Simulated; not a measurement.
**Ligand exchange: C3H10Ge + C2H5Cl → C2H7ClGe + C3H8**

Species: C3H10Ge `C[CH2][GeH2][CH3]`, singlet; C2H5Cl `CCCl`, singlet; C2H7ClGe `C[CH2][GeH2][Cl]`, singlet; C3H8 (propane) `CCC`, singlet. The partners trade CH3 for Cl: Ge–CH3 and C–Cl bonds give way to Ge–Cl and C–CH3.

Shapes, held fixed at every level: PBE0-D4/def2-TZVP. Flexible molecules stand in one conformer, not always the lowest. Programs: an electronic-structure code. The zero-point and thermal change to 298 K, harmonic and unscaled (PBE0-D4/def2-TZVP), is +4.2 kJ/mol.

```tsv
level	kind	ΔH(298 K) (kJ/mol)	less CCSD(T)/def2-TZVPP
HF/def2-SVP	Hartree–Fock	-128.4	-25.9
HF/def2-TZVPP	Hartree–Fock	-118.9	-16.4
SPW92/def2-TZVPP	LDA	-100.2	+2.3
B2PLYP/def2-TZVPP	double hybrid	-105.6	-3.1
MP2/def2-SVP	perturbation theory	-118.7	-16.2
CCSD/def2-SVP	coupled cluster or CI	-118.8	-16.3
CCSD/def2-TZVPP	coupled cluster or CI	-104.8	-2.3
CCSD(T)/def2-TZVPP	coupled cluster or CI	-102.5	0.0
```

The highest level, CCSD(T)/def2-TZVPP, gives ΔH(298 K) = -102.5 kJ/mol; the levels span -128.4 to -100.2. The column of differences is taken from that level and isn't an error. No measured value is set beside it here. Relativity is left out for Ge. Outer-core shells of Ge are correlated in most correlated rows, in sets that cover them unevenly.

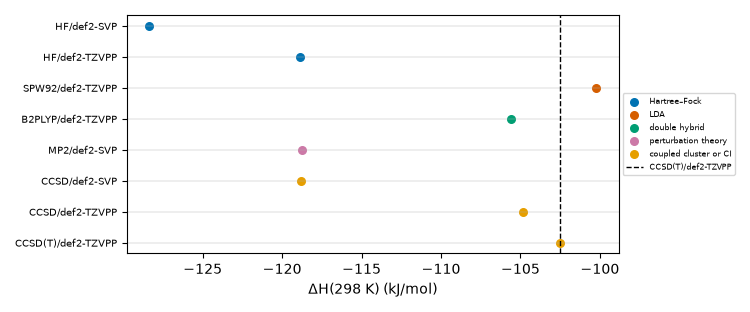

The values of the table, level by level.

Cost: 20 timed runs behind this (inputs of 8 to 14 atoms) took 0.95 s to 2.5 min of wall time each (median 4.6 s), on 2 to 4 threads of Arm Neoverse V1 (where recorded). Of these: CCSD(T)/def2-SVP single point (4 runs), 1.2 to 6 s each; PBE0-D4/def2-TZVP vibrational analysis (4 runs), 66 s to 2.5 min each. This isn't a like-for-like benchmark. Some hosts were shared with other jobs. The program was a development build.
